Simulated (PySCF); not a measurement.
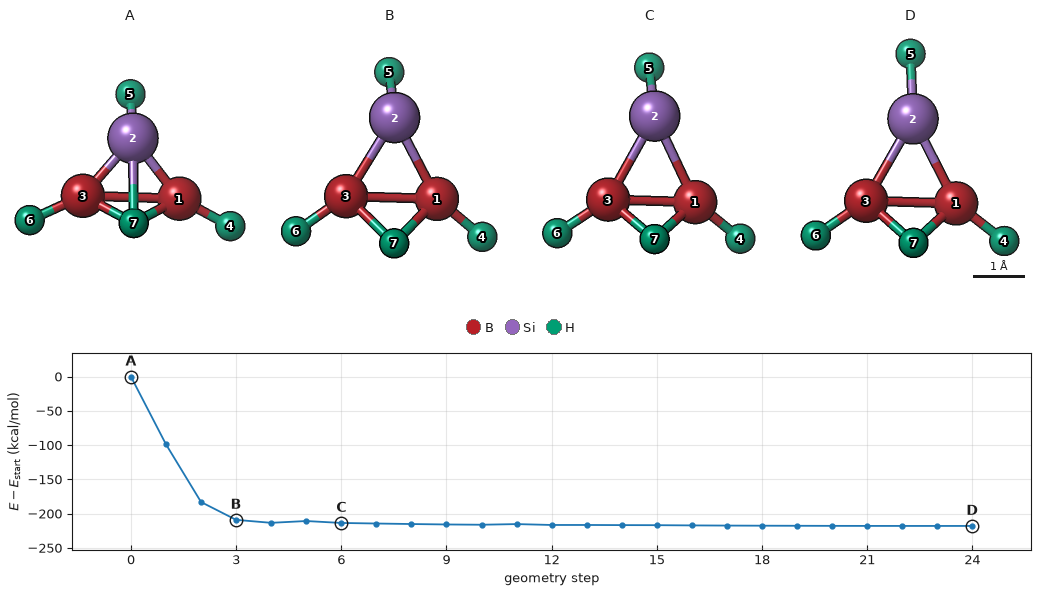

Frames of a relaxation of B$_{2}$SiH$_{4}$, marked on the history of the run. Style: ball-and-stick. Shown at a tilt.

These are results of RKS PBE-D4/def2-SVP, density fitting (PySCF), not measurements. 

Q: What happens along the run?

A: The energy falls by 217.9 kcal/mol in 24 geometry steps. The largest move after the best rigid fit is that of H5, 0.83 Å. By element the largest moves are H 0.83 Å, Si 0.39 Å, B 0.12 Å. Among the contacts that change: Si2–H7 1.759 → 2.547 Å, Si2–H5 1.080 → 1.491 Å, B1–Si2 1.507 → 1.871 Å, B1–B3 1.917 → 1.787 Å. Bond angles that change, for instance: Si2–B1–H7 79.5° → 103.5°, Si2–B3–H7 79.5° → 103.5°, H4–B1–H7 123.0° → 100.9°. Cost: 97 s on 2 threads of Arm Neoverse V1, with other jobs on the host. From step 0 to 3: H5 moves most (0.54 Å), energy −209.0 kcal/mol. From step 3 to 6: H7 moves most (0.10 Å), energy −4.52 kcal/mol. From step 6 to 24: H5 moves most (0.30 Å), energy −4.37 kcal/mol.
